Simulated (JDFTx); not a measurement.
# Geometry relaxation, with input and output: PbHNO4 (part 1 of 4)

- system: PbHNO4 (P1, 7 atoms in the cell)
- method: Kohn-Sham DFT of a periodic cell, PBE, PseudoDojo-SR-PBE-0.5-standard + PseudoDojo-SR-PBE-0.4.1-standard, no spin polarisation (JDFTx 1.7.0 (patched build))

The structure was built on a prototype by a generator; it need not be a known phase.

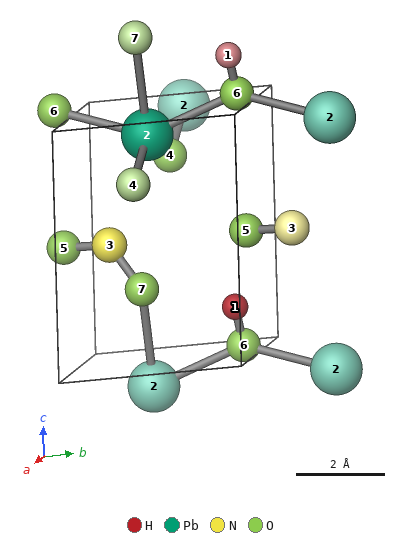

**Figure 1.** The structure as given in the input (ball-and-stick view of the cell of the calculation, seen slightly off an axis; neighbours outside the cell are drawn fainter; atoms are numbered from 1 in the order of the input).

### The input
```
lattice \
    7.2888059435     0.3279241744     1.4324690943 \
    0.0033637125     8.1907533255     1.5849699925 \
   -0.0691261816    -0.0311237893    11.1052023385
coords-type Lattice
ion H      0.6151100000     0.8955900000     0.1984400000 1
ion Pb     0.6459700000     0.4465100000     0.9168500000 1
ion N      0.7147400000     0.2381000000     0.5005800000 1
ion O      0.1695800000     0.4700700000     0.7776800000 1
ion O      0.6291900000     0.9704500000     0.4984500000 1
ion O      0.5642400000     0.9258300000     0.0384900000 1
ion O      0.7802200000     0.4225000000     0.3195100000 1

ion-species pseudo/H.upf
ion-species pseudo/Pb.upf
ion-species pseudo/N.upf
ion-species pseudo/O.upf
elec-cutoff 42 336
elec-ex-corr gga-PBE
kpoint-folding 4 3 2
elec-smearing Fermi 0.0018374661
elec-n-bands 30
electronic-SCF nIterations 100 energyDiffThreshold 1e-09
electronic-minimize nIterations 30 energyDiffThreshold 1e-7
forces-output-coords Cartesian
lattice-minimize nIterations 40 energyDiffThreshold 1e-6

dump-name run.$VAR
dump End Ecomponents EigStats BandEigs Kpoints Forces Stress
```

Run on 1 thread of Intel Xeon @ 2.50GHz (Skylake/Cascade Lake), 32 GiB of memory available, shared host.

Launched with:
```bash
jdftx -c 1 -i HPbNO4.in -o HPbNO4.out
```

### Log
```
*************** JDFTx 1.7.0 (patched build) ***************

Input parsed successfully to the following command list (including defaults):
[... the input with its defaults ...]

---------- Setting up symmetries ----------

Found 2 point-group symmetries of the bravais lattice
Found 1 space-group symmetries with basis
Applied RMS atom displacement 0 bohrs to make symmetries exact.

---------- Initializing the Grid ----------
R =
[      7.28881     0.327924      1.43247  ]
[   0.00336371      8.19075      1.58497  ]
[   -0.0691262   -0.0311238      11.1052  ]
unit cell volume = 664.112
G =
[   0.861042 -0.0348757  -0.106089  ]
[ -0.00138999   0.766748  -0.109253  ]
[  0.0053558 0.00193182   0.564821  ]
Minimum fftbox size, Smin = [  64  68  96  ]
Chosen fftbox size, S = [  64  70  96  ]

---------- Initializing tighter grid for wavefunction operations ----------
R =
[      7.28881     0.327924      1.43247  ]
[   0.00336371      8.19075      1.58497  ]
[   -0.0691262   -0.0311238      11.1052  ]
unit cell volume = 664.112
G =
[   0.861042 -0.0348757  -0.106089  ]
[ -0.00138999   0.766748  -0.109253  ]
[  0.0053558 0.00193182   0.564821  ]
Minimum fftbox size, Smin = [  44  48  68  ]
Chosen fftbox size, S = [  48  48  70  ]

---------- Exchange Correlation functional ----------
Initalized PBE GGA exchange.
Initalized PBE GGA correlation.

---------- Setting up pseudopotentials ----------
Width of ionic core gaussian charges (only for fluid interactions / plotting) set to 0

Reading pseudopotential file 'pseudo/H.upf':
  'H' pseudopotential, 'PBE' functional
  Generated using ONCVPSP code by D. R. Hamann
  1 valence electrons, 1 orbitals, 3 projectors, 1001 radial grid points, with lMax = 1
    1S    l: 0   occupation:  1.0   eigenvalue: -0.238602
  Core radius for overlap checks: 0.96 bohrs.

Reading pseudopotential file 'pseudo/Pb.upf':
  'Pb' pseudopotential, 'PBE' functional
  Generated using ONCVPSP code by D. R. Hamann
  14 valence electrons, 3 orbitals, 6 projectors, 1001 radial grid points, with lMax = 2
    5D    l: 2   occupation: 10.0   eigenvalue: -0.778248
    6S    l: 0   occupation:  2.0   eigenvalue: -0.442471
    6P    l: 1   occupation:  2.0   eigenvalue: -0.128539
  Core radius for overlap checks: 2.30 bohrs.

Reading pseudopotential file 'pseudo/N.upf':
  'N' pseudopotential, 'PBE' functional
  Generated using ONCVPSP code by D. R. Hamann
  5 valence electrons, 2 orbitals, 4 projectors, 1001 radial grid points, with lMax = 1
    2S    l: 0   occupation:  2.0   eigenvalue: -0.682907
    2P    l: 1   occupation:  3.0   eigenvalue: -0.260548
  Core radius for overlap checks: 1.31 bohrs.

Reading pseudopotential file 'pseudo/O.upf':
  'O' pseudopotential, 'PBE' functional
  Generated using ONCVPSP code by D. R. Hamann
  6 valence electrons, 2 orbitals, 5 projectors, 936 radial grid points, with lMax = 2
    2S    l: 0   occupation:  2.0   eigenvalue: -0.880572
    2P    l: 1   occupation:  4.0   eigenvalue: -0.331869
  Core radius for overlap checks: 1.39 bohrs.

Initialized 4 species with 7 total atoms.

Folded 1 k-points by 4x3x2 to 24 k-points.

---------- Setting up k-points, bands, fillings ----------
Adding inversion symmetry to k-mesh for non-inversion-symmetric unit cell.
Reduced to 14 k-points under symmetry.
Computing the number of bands and number of electrons
Calculating initial fillings.
nElectrons:  44.000000   nBands: 30   nStates: 14

----- Setting up reduced wavefunction bases (one per k-point) -----
average nbasis = 8630.375 , ideal nbasis = 8633.943

---------- Setting up ewald sum ----------
Optimum gaussian width for ewald sums = 2.516781 bohr.
Real space sum over 891 unit cells with max indices [  5  4  4  ]
Reciprocal space sum over 2873 terms with max indices [  6  6  8  ]

---------- Allocating electronic variables ----------
Initializing wave functions:  linear combination of atomic orbitals
H pseudo-atom occupations:   s ( 1 )
Pb pseudo-atom occupations:   s ( 2 )  p ( 2 )  d ( 10 )
N pseudo-atom occupations:   s ( 2 )  p ( 3 )
O pseudo-atom occupations:   s ( 2 )  p ( 4 )
	FillingsUpdate:  mu: +0.316899278  nElectrons: 44.000000
LCAOMinimize: Iter:   0  F: -134.0222579060825296  |grad|_K:  1.205e-02  alpha:  1.000e+00
	FillingsUpdate:  mu: +0.222599833  nElectrons: 44.000000
LCAOMinimize: Iter:   1  F: -134.2616775160608142  |grad|_K:  6.440e-03  alpha:  1.526e-01  linmin: -4.314e-01  cgtest:  8.493e-01
LCAOMinimize: Encountered beta<0, resetting CG.
[... 15 lines of inner loops ...]
LCAOMinimize: Iter:   9  F: -134.3761416061019816  |grad|_K:  6.045e-06  alpha:  1.755e-01  linmin: -9.705e-04  cgtest:  1.022e-02
	FillingsUpdate:  mu: +0.140482061  nElectrons: 44.000000
LCAOMinimize: Iter:  10  F: -134.3761416934700037  |grad|_K:  3.640e-06  alpha:  3.551e-01  linmin:  4.234e-05  cgtest: -2.206e-03
LCAOMinimize: Converged (|Delta F|<1.000000e-06 for 2 iters).

--------- Lattice Minimization ---------

-------- Electronic minimization -----------
Will mix electronic density at each iteration.
	FillingsUpdate:  mu: +0.140482061  nElectrons: 44.000000
	FillingsUpdate:  mu: +0.128222454  nElectrons: 44.000000
SCF: Cycle:  0   F: -134.699676669968511   dF: -3.235e-01   |Residual|: 3.510e-01   |deigs|: 2.936e-02
	FillingsUpdate:  mu: +0.123280761  nElectrons: 44.000000
SCF: Cycle:  1   F: -134.751614716767534   dF: -5.194e-02   |Residual|: 1.867e-01   |deigs|: 2.135e-02
	FillingsUpdate:  mu: +0.125665126  nElectrons: 44.000000
SCF: Cycle:  2   F: -134.768138718880635   dF: -1.652e-02   |Residual|: 1.183e-01   |deigs|: 1.179e-02
	FillingsUpdate:  mu: +0.120712877  nElectrons: 44.000000
SCF: Cycle:  3   F: -134.785464606608997   dF: -1.733e-02   |Residual|: 4.132e-02   |deigs|: 7.130e-03
	FillingsUpdate:  mu: +0.123920636  nElectrons: 44.000000
SCF: Cycle:  4   F: -134.787658302912803   dF: -2.194e-03   |Residual|: 1.365e-02   |deigs|: 2.200e-03
	FillingsUpdate:  mu: +0.124759718  nElectrons: 44.000000
SCF: Cycle:  5   F: -134.787759885387231   dF: -1.016e-04   |Residual|: 6.046e-03   |deigs|: 1.103e-03
	FillingsUpdate:  mu: +0.125108147  nElectrons: 44.000000
SCF: Cycle:  6   F: -134.787780512974535   dF: -2.063e-05   |Residual|: 2.376e-03   |deigs|: 4.102e-04
	FillingsUpdate:  mu: +0.125230400  nElectrons: 44.000000
SCF: Cycle:  7   F: -134.787787373544177   dF: -6.861e-06   |Residual|: 1.187e-03   |deigs|: 3.763e-04
	FillingsUpdate:  mu: +0.125386217  nElectrons: 44.000000
SCF: Cycle:  8   F: -134.787788726886845   dF: -1.353e-06   |Residual|: 4.612e-04   |deigs|: 1.321e-04
	FillingsUpdate:  mu: +0.125444804  nElectrons: 44.000000
SCF: Cycle:  9   F: -134.787789166491564   dF: -4.396e-07   |Residual|: 1.944e-04   |deigs|: 8.856e-05
	FillingsUpdate:  mu: +0.125441063  nElectrons: 44.000000
SCF: Cycle: 10   F: -134.787789308483127   dF: -1.420e-07   |Residual|: 1.149e-04   |deigs|: 3.580e-05
	FillingsUpdate:  mu: +0.125435790  nElectrons: 44.000000
SCF: Cycle: 11   F: -134.787789373441854   dF: -6.496e-08   |Residual|: 5.353e-05   |deigs|: 3.302e-05
	FillingsUpdate:  mu: +0.125434268  nElectrons: 44.000000
SCF: Cycle: 12   F: -134.787789406597284   dF: -3.316e-08   |Residual|: 2.975e-05   |deigs|: 5.158e-05
	FillingsUpdate:  mu: +0.125433180  nElectrons: 44.000000
SCF: Cycle: 13   F: -134.787789423011617   dF: -1.641e-08   |Residual|: 1.639e-05   |deigs|: 3.112e-05
	FillingsUpdate:  mu: +0.125431648  nElectrons: 44.000000
SCF: Cycle: 14   F: -134.787789431590625   dF: -8.579e-09   |Residual|: 9.911e-06   |deigs|: 2.906e-05
	FillingsUpdate:  mu: +0.125431423  nElectrons: 44.000000
SCF: Cycle: 15   F: -134.787789436352000   dF: -4.761e-09   |Residual|: 8.020e-06   |deigs|: 4.572e-05
	FillingsUpdate:  mu: +0.125431061  nElectrons: 44.000000
SCF: Cycle: 16   F: -134.787789438628039   dF: -2.276e-09   |Residual|: 3.036e-06   |deigs|: 2.598e-05
	FillingsUpdate:  mu: +0.125431361  nElectrons: 44.000000
SCF: Cycle: 17   F: -134.787789439793556   dF: -1.166e-09   |Residual|: 7.970e-06   |deigs|: 2.375e-05
	FillingsUpdate:  mu: +0.125431281  nElectrons: 44.000000
SCF: Cycle: 18   F: -134.787789440380863   dF: -5.873e-10   |Residual|: 6.172e-06   |deigs|: 2.601e-05
	FillingsUpdate:  mu: +0.125431266  nElectrons: 44.000000
SCF: Cycle: 19   F: -134.787789440678353   dF: -2.975e-10   |Residual|: 3.853e-06   |deigs|: 2.215e-05
SCF: Converged (|Delta E|<1.000000e-09 for 2 iters).

Setting wave functions to eigenvectors of Hamiltonian
# Lattice vectors:
R =
[      7.28881     0.327924      1.43247  ]
[   0.00336371      8.19075      1.58497  ]
[   -0.0691262   -0.0311238      11.1052  ]
unit cell volume = 664.112

# Strain tensor in Cartesian coordinates:
[            0            0            0  ]
[            0            0            0  ]
[            0            0            0  ]

# Stress tensor in Cartesian coordinates [Eh/a0^3]:
[ -2.40628e-05 -4.27775e-07  2.07013e-06  ]
[ -4.27775e-07 -6.23738e-06  8.61226e-07  ]
[  2.07013e-06  8.61226e-07 -6.25156e-07  ]

# Ionic positions in lattice coordinates:
ion H   0.615110000000000   0.895590000000000   0.198440000000000 1
ion Pb   0.645970000000000   0.446510000000000   0.916850000000000 1
ion N   0.714740000000000   0.238100000000000   0.500580000000000 1
ion O   0.169580000000000   0.470070000000000   0.777680000000000 1
ion O   0.629190000000000   0.970450000000000   0.498450000000000 1
ion O   0.564240000000000   0.925830000000000   0.038490000000000 1
ion O   0.780220000000000   0.422500000000000   0.319510000000000 1

# Forces in Cartesian coordinates:
force H  -0.001157644862288  -0.000190340721509  -0.003004161229781 1
force Pb   0.000288051094318  -0.000182484473682  -0.000056646019639 1
force N  -0.000450030671904  -0.000449364785105  -0.000113100686074 1
force O  -0.000249109465614   0.000431750822383  -0.001248808035283 1
force O   0.000165620647369   0.000090874864778   0.000039329265392 1
force O   0.001026456449193  -0.000019736649622   0.004079468497141 1
force O   0.000368928293969   0.000318632154706   0.000307391358745 1

# Energy components:
   Eewald =      -85.3509641757478192
       EH =       45.2663575858027087
     Eloc =     -127.7156061217817893
      Enl =      -25.6889384110268431
      Exc =      -39.9071400757030332
 Exc_core =       12.5053081647310016
       KE =       86.1033499915114504
-------------------------------------
     Etot =     -134.7876330422143383
       TS =        0.0001563984640174
-------------------------------------
        F =     -134.7877894406783525

LatticeMinimize: Iter:   0  F: -134.787789440678353  |grad|_K:  5.870e-03

#--- Lowdin population analysis ---
# oxidation-state H +0.368
# oxidation-state Pb +1.385
# oxidation-state N +0.405
# oxidation-state O -0.671 -0.213 -0.687 -0.289

-------- Electronic minimization -----------
Will mix electronic density at each iteration.
	FillingsUpdate:  mu: +0.125431266  nElectrons: 44.000000
	FillingsUpdate:  mu: +0.125404023  nElectrons: 44.000000
SCF: Cycle:  0   F: -134.787802778495688   dF: +2.036e-07   |Residual|: 2.225e-03   |deigs|: 5.840e-05
	FillingsUpdate:  mu: +0.125257714  nElectrons: 44.000000
SCF: Cycle:  1   F: -134.787810103132216   dF: -7.325e-06   |Residual|: 1.490e-03   |deigs|: 2.527e-04
	FillingsUpdate:  mu: +0.125324027  nElectrons: 44.000000
SCF: Cycle:  2   F: -134.787812105325685   dF: -2.002e-06   |Residual|: 5.368e-04   |deigs|: 7.341e-05
	FillingsUpdate:  mu: +0.125316685  nElectrons: 44.000000
SCF: Cycle:  3   F: -134.787811952775257   dF: +1.526e-07   |Residual|: 3.793e-04   |deigs|: 3.336e-05
	FillingsUpdate:  mu: +0.125335844  nElectrons: 44.000000
SCF: Cycle:  4   F: -134.787812250664444   dF: -2.979e-07   |Residual|: 7.309e-05   |deigs|: 3.088e-05
	FillingsUpdate:  mu: +0.125337158  nElectrons: 44.000000
SCF: Cycle:  5   F: -134.787812257497649   dF: -6.833e-09   |Residual|: 4.392e-05   |deigs|: 9.649e-06
	FillingsUpdate:  mu: +0.125339033  nElectrons: 44.000000
SCF: Cycle:  6   F: -134.787812260223859   dF: -2.726e-09   |Residual|: 2.256e-05   |deigs|: 7.709e-06
	FillingsUpdate:  mu: +0.125339595  nElectrons: 44.000000
SCF: Cycle:  7   F: -134.787812261053801   dF: -8.299e-10   |Residual|: 8.358e-06   |deigs|: 6.427e-06
	FillingsUpdate:  mu: +0.125340042  nElectrons: 44.000000
SCF: Cycle:  8   F: -134.787812261351974   dF: -2.982e-10   |Residual|: 3.427e-06   |deigs|: 5.916e-06
SCF: Converged (|Delta E|<1.000000e-09 for 2 iters).

Setting wave functions to eigenvectors of Hamiltonian
# Lattice vectors:
R =
[      7.29034     0.328024      1.43258  ]
[   0.00339162       8.1912      1.58498  ]
[   -0.0692582   -0.0311914      11.1052  ]
unit cell volume = 664.291

# Strain tensor in Cartesian coordinates:
[  0.000209939  3.73218e-06 -1.80611e-05  ]
[  3.73218e-06  5.44189e-05 -7.51388e-06  ]
[ -1.80611e-05 -7.51388e-06  5.45426e-06  ]

# Stress tensor in Cartesian coordinates [Eh/a0^3]:
[ -2.35182e-05 -5.44037e-07 -4.56906e-07  ]
[ -5.44037e-07 -6.05247e-06  4.47467e-07  ]
[ -4.56906e-07  4.47467e-07  -7.8783e-06  ]

# Ionic positions in lattice coordinates:
ion H   0.615003297040853   0.895619285545942   0.198168854838181 1
ion Pb   0.646011602765599   0.446488672405310   0.916845053657056 1
ion N   0.714682891265573   0.238047249481013   0.500569267520610 1
ion O   0.169564710514127   0.470144476970668   0.777567616356746 1
ion O   0.629211687183009   0.970460389149256   0.498453660951115 1
ion O   0.564312053263880   0.925756449792639   0.038857545211174 1
ion O   0.780263757966959   0.422533476655172   0.319538001465119 1

# Forces in Cartesian coordinates:
force H  -0.000201454049848  -0.000214867644534  -0.000217996366451 1
force Pb   0.000190777453305  -0.000182956021971  -0.000055142540289 1
force N  -0.000342643796125  -0.000212053273933  -0.000143849498872 1
force O  -0.000140151258775   0.000420707083980  -0.001122642853670 1
force O   0.000121392872904  -0.000006946800624   0.000106114112652 1
force O   0.000043519089392  -0.000004362860989   0.001042335031405 1
force O   0.000328408456746   0.000204700783906   0.000393890383708 1

# Energy components:
   Eewald =      -85.3383819974066995
       EH =       45.2717812134524848
     Eloc =     -127.7354806309581505
      Enl =      -25.6911053211744296
      Exc =      -39.9082990049843147
 Exc_core =       12.5053081699153168
       KE =       86.1085234128932484
-------------------------------------
     Etot =     -134.7876541582625691
       TS =        0.0001581030894169
-------------------------------------
        F =     -134.7878122613519736

LatticeMinimize: Iter:   1  F: -134.787812261351974  |grad|_K:  2.656e-03  alpha:  1.000e+00  linmin: -1.166e-01

#--- Lowdin population analysis ---
# oxidation-state H +0.368
# oxidation-state Pb +1.384
# oxidation-state N +0.405
# oxidation-state O -0.671 -0.212 -0.688 -0.288
```

Timing: the PBE cell relaxation behind this (7 atoms in its input) needed 25 min of wall time on one thread of Intel Xeon Platinum 8259CL (Skylake/Cascade Lake). The machine was shared, so the time is rough.
